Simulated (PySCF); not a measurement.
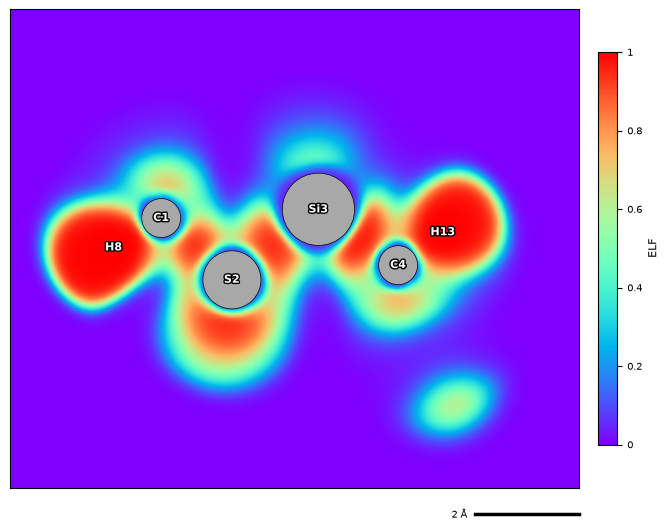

Figure 1: C$_{2}$H$_{10}$O$_{2}$SSi$_{2}$ (SMILES CS[SiH2]C[SiH](O)O). Electron localisation function on the plane of atoms S2, Si3 and C4. Grey discs cover the atomic cores.

Geometry: GFN2-xTB.

Level of theory: CAM-B3LYP/def2-SVPD, SCF density, gas phase in PySCF.

```yaml
atoms:
  - { symbol: C, position_ang: [3.0741, 0.9907, -0.0175] }
  - { symbol: S, position_ang: [1.6175, 0.4075, 0.8992] }
  - { symbol: Si, position_ang: [0.6439, -0.7354, -0.6547] }
  - { symbol: C, position_ang: [-0.9325, -1.4129, 0.1202] }
  - { symbol: Si, position_ang: [-2.2308, -0.0998, 0.5810] }
  - { symbol: O, position_ang: [-3.2195, 0.0142, -0.7005] }
  - { symbol: O, position_ang: [-1.6031, 1.3843, 0.8042] }
  - { symbol: H, position_ang: [3.6697, 1.5801, 0.6716] }
  - { symbol: H, position_ang: [2.7556, 1.6036, -0.8549] }
  - { symbol: H, position_ang: [3.6473, 0.1381, -0.3683] }
  - { symbol: H, position_ang: [0.4483, 0.1805, -1.7783] }
  - { symbol: H, position_ang: [1.5941, -1.7818, -1.0447] }
  - { symbol: H, position_ang: [-1.3803, -2.1213, -0.5715] }
  - { symbol: H, position_ang: [-0.6724, -1.9767, 1.0147] }
  - { symbol: H, position_ang: [-2.9805, -0.4964, 1.7727] }
  - { symbol: H, position_ang: [-3.6503, 0.8468, -0.8745] }
  - { symbol: H, position_ang: [-0.7882, 1.4905, 1.2905] }
```

Question: What does the map show?

Answer:
- Atoms in the plane: C, S, Si and H.
- C–S (1.82 Å): the ELF peaks at about 0.95 between the atoms, as expected for a shared electron pair.
- C–Si (1.88 Å): the ELF peaks at about 0.95 between the atoms; a shared electron pair.
- Si–S (2.16 Å): the ELF peaks at about 0.95 between the atoms: a covalent bond.
- C–H (1.08 Å): the ELF climbs to about 1 towards the hydrogen, as it does in any bond to H (a covalent bond by its length).
- The ELF also peaks beside S2, away from the bonds: lone-pair regions.

The TDDFT CAM-B3LYP/def2-SVPD run behind this (17 atoms in its input) took 2.8 min on one thread of Intel Xeon at 2.5 GHz, with a peak memory of 1.2 GiB. The host was shared with other jobs.
